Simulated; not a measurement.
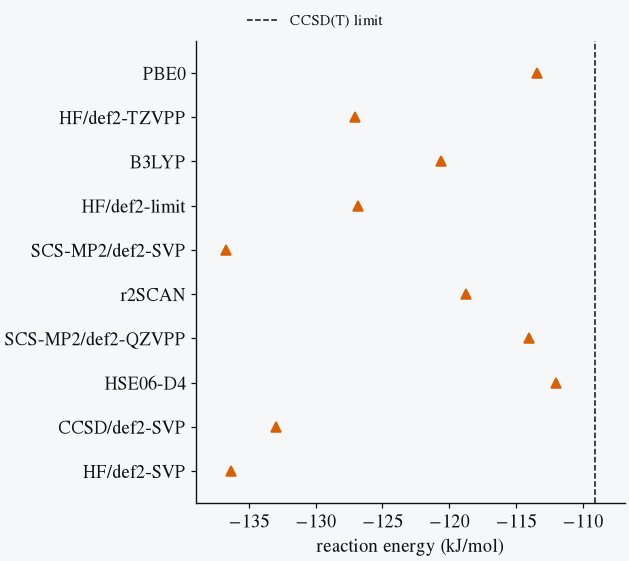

Electronic reaction energy of CH₅BOSi (CB1O[SiH2]1) + H₂O (O) → BSiH₃O₂ (OB1O[SiH2]1) + CH₄ (C) (SMILES in brackets) at several levels (functionals in def2-TZVPP unless a basis is named), isolated molecules at PBE0-D4 triple-zeta geometries, minima by their frequencies, no zero-point or thermal terms. The line is frozen-core CCSD(T) at the basis limit (MP2 extrapolated from triple and quadruple zeta, plus CCSD(T) less MP2 in a smaller set). No dispersion term is added to PBE0, B3LYP and r2SCAN. The distance of SCS-MP2/def2-SVP, SCS-MP2/def2-QZVPP, CCSD/def2-SVP and HF/def2-SVP to the limit includes basis error. The limit lies 4.2 kJ/mol from CCSD(T)/def2-TZVPP, so the line itself is uncertain by a part of that.

Which level comes closest to the line (CCSD(T) limit), and which misses most?

Answer. Closest HSE06-D4 (−112.0 kJ/mol), against −109.1 kJ/mol; farthest SCS-MP2/def2-SVP (−136.7 kJ/mol).

Give the values.

Answer.
```tsv
level	kJ/mol	less CCSD(T) limit
PBE0	−113.4	−4.3
HF/def2-TZVPP	−127.0	−18.0
B3LYP	−120.6	−11.5
HF/def2-limit	−126.8	−17.7
SCS-MP2/def2-SVP	−136.7	−27.7
r2SCAN	−118.8	−9.7
SCS-MP2/def2-QZVPP	−114.0	−4.9
HSE06-D4	−112.0	−2.9
CCSD/def2-SVP	−133.0	−23.9
HF/def2-SVP	−136.4	−27.3
CCSD(T) limit	−109.1	0.0
```
